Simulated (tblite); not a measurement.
## CH₄FNOSi: polarizability calculation

CH₄FNOSi, SMILES NC1(F)O[SiH2]1, computed with GFN1-xTB, R-SCC (tblite 0.8.0).

The geometry comes from this level: GFN2-xTB.

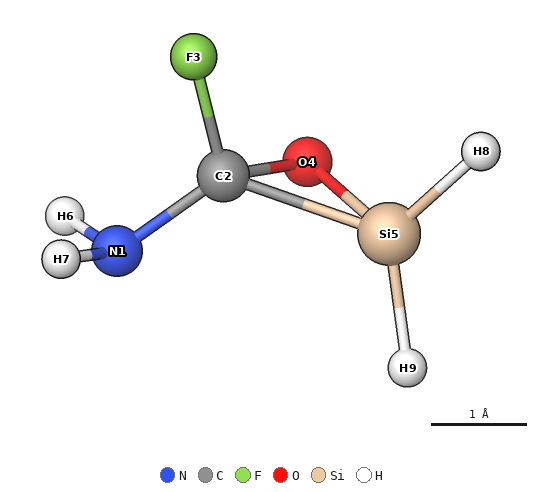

Fig. 1: The structure (ball-and-stick view, seen at a tilt; atoms are numbered from 1 in the order of the input). Bond lengths as drawn: C–F 1.39 Å, C–N 1.40 Å, C–O 1.42 Å, C–Si 1.85 Å, H–N 1.01 to 1.02 Å, H–Si 1.44 Å and O–Si 1.66 Å.

**Input (run.py)**
```python
"""GFN1-xTB finite-field polarizability"""
import json
import numpy as np
from tblite.interface import Calculator
from tblite.library import ffi
from tblite.interface import symbols_to_numbers

symbols = list(map(str, np.loadtxt("start.xyz", skiprows=2, usecols=0, dtype=str, ndmin=1)))
numbers = np.array(symbols_to_numbers(symbols))
positions = np.loadtxt("start.xyz", skiprows=2, usecols=(1, 2, 3), ndmin=2) / 0.52917721

def dipole(field):
    xtb = Calculator("GFN1-xTB", numbers, positions, charge=0, uhf=0)
    xtb.set("verbosity", 0)
    xtb.set("accuracy", 0.01)
    xtb.add("electric-field", ffi.new("double[3]", list(field)))
    return xtb.singlepoint()

F = 0.001  # field step, atomic units
result = dipole([0.0, 0.0, 0.0])
alpha = np.array([(dipole(F * v).get('dipole') - dipole(-F * v).get('dipole')) / (2 * F) for v in np.eye(3)])
print(f"E = {result.get('energy'):.8f} Eh")
print("polarizability tensor (bohr^3)")
for row in alpha:
    print("".join(f"{v:12.4f}" for v in row))
w = np.linalg.eigvalsh((alpha + alpha.T) / 2)
print("principal values", np.round(w, 3), " isotropic %.3f" % w.mean())
out = {k: np.asarray(result.get(k)).tolist() for k in ("energy", "gradient", "charges", "dipole", "orbital-energies", "orbital-occupations")}
out.update(symbols=symbols, positions=(positions * 0.529177210903).tolist(), alpha=alpha.tolist())
json.dump(out, open("results.json", "w"))
```

**File start.xyz**
```
9

N     -0.464200     0.823790     1.135330
C     -0.110770     0.402430    -0.148580
F     -0.058280     1.437130    -1.080830
O     -0.900580    -0.663180    -0.653250
Si     0.661040    -1.227770    -0.565950
H     -1.431890     1.131240     1.177680
H      0.137660     1.571940     1.454820
H      1.291950    -1.346150    -1.860290
H      0.875060    -2.129440     0.541070
```

Run on 1 thread of Intel Xeon @ 2.50GHz (Skylake/Cascade Lake), 189 GiB of memory available, shared host.

Run as:
```bash
python run.py
```

**Output**
```
E = -19.19196235 Eh
polarizability tensor (bohr^3)
     36.4376     -6.8409     -3.1964
     -6.8408     42.0852      2.9677
     -3.1965      2.9680     34.9511
principal values [31.428 34.001 48.044]  isotropic 37.825
```

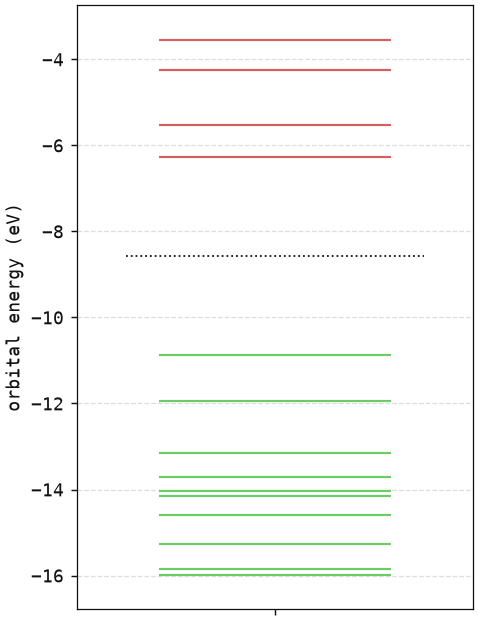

Fig. 2: Orbital energies near the frontier; the dotted line parts filled from empty levels, and levels within 0.02 eV of each other stand side by side. Highest filled −10.88 eV, lowest empty −6.27 eV, 4.61 eV apart.

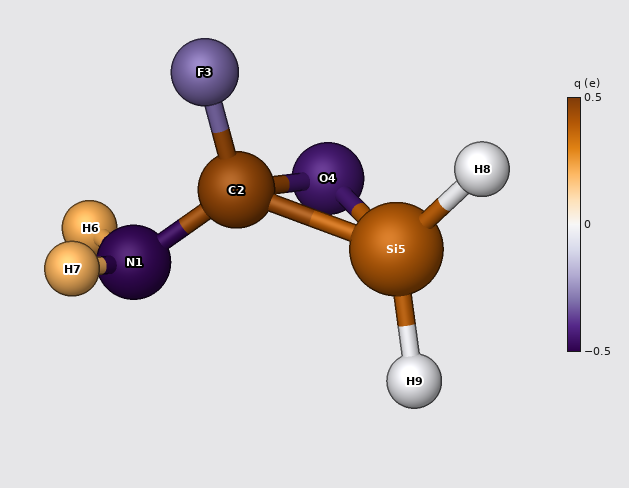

Fig. 3: Mulliken charges, as the colour of each atom (ball-and-stick view, seen at a tilt; atoms are numbered from 1 in the order of the input). By element: N −0.48, C +0.46, F −0.31, O −0.44, Si +0.39 and H −0.03 to +0.22 e.

**Key numbers**

| quantity | value |
| --- | --- |
| outcome | converged |
| total energy | −19.191962 hartree |
| basis functions | 33 |
| largest force | 2.101 eV/Å |
| HOMO | −10.88 eV |
| LUMO | −6.27 eV |
| dipole moment | 2.59 D |
| peak memory | 0.067 GiB |

Cost: the tblite run behind this (9 atoms in its input) took 0.46 s (wall time) on one thread of Intel Xeon at 2.5 GHz (Skylake/Cascade Lake). The machine was shared with other jobs, which can slow a run.
